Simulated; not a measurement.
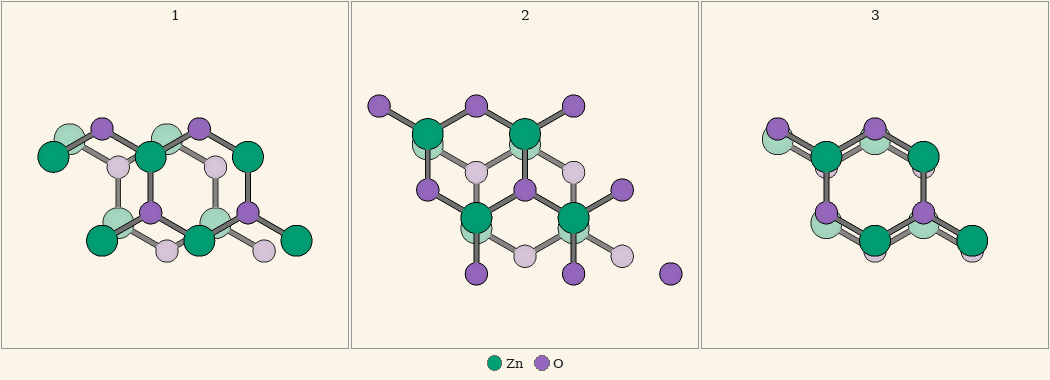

A bilayer of two ZnO sheets of the honeycomb type, the upper one turned by 180 degrees about the normal (4 atoms in the cell). 
- The upper layer of a bilayer is slid over the lower one; relaxed at each slide: nothing; the origin of the map has Zn3 above Zn1; the distance between the facing planes is held at 4.00 Å.
- Places are given modulo a cell vector. The map is drawn in real space over the plane of the slide.
- Grid: 6 × 6 points; 10 points were computed and 26 follow by symmetry.
- All energies are given in mJ/m² relative to the lowest grid point.
- At a held distance the lowest stacking need not be the one that binds best once the distance relaxes.
- Theory: DFT PBE+D3(BJ), scalar-relativistic, plane waves, PAW. Settings: cutoff 420 eV, k-mesh 9×9×1, gaussian smearing 0.05 eV, no spin polarisation.

The numbered pictures are structures from this grid. They are seen from 5° off the normal. The lower layer is drawn fainter.

> Rank them by energy, lowest first.

3, at (2/6, 4/6) of the cell vectors: 0.0 mJ/m²; 1, at (4/6, 4/6) of the cell vectors: 27.4 mJ/m²; 2, at (0/6, 0/6) of the cell vectors: 37.4 mJ/m².

The map, with the structures marked:

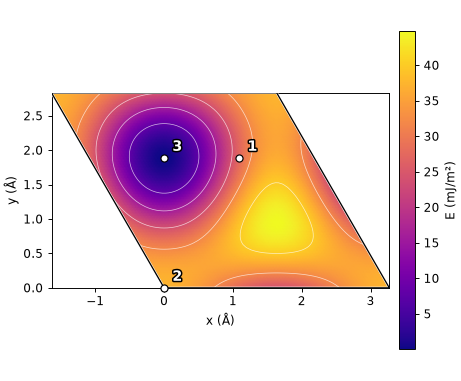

In the figure: a smooth colour map with a few white contour lines, the outline of one cell of the plane. Between grid points the surface is interpolated.

PAW datasets: the set soft_1.

The run behind this (4 atoms in its input) needed 86 s on one thread of Intel Xeon Platinum 8488C (Sapphire Rapids). Launch command: `dft run input.yaml --threads 1 --pin off --max-ram 3072MiB --backend cpu --events-out ev --progress --plain --runs-dir out`. The host was shared with other jobs. The program was a development build.
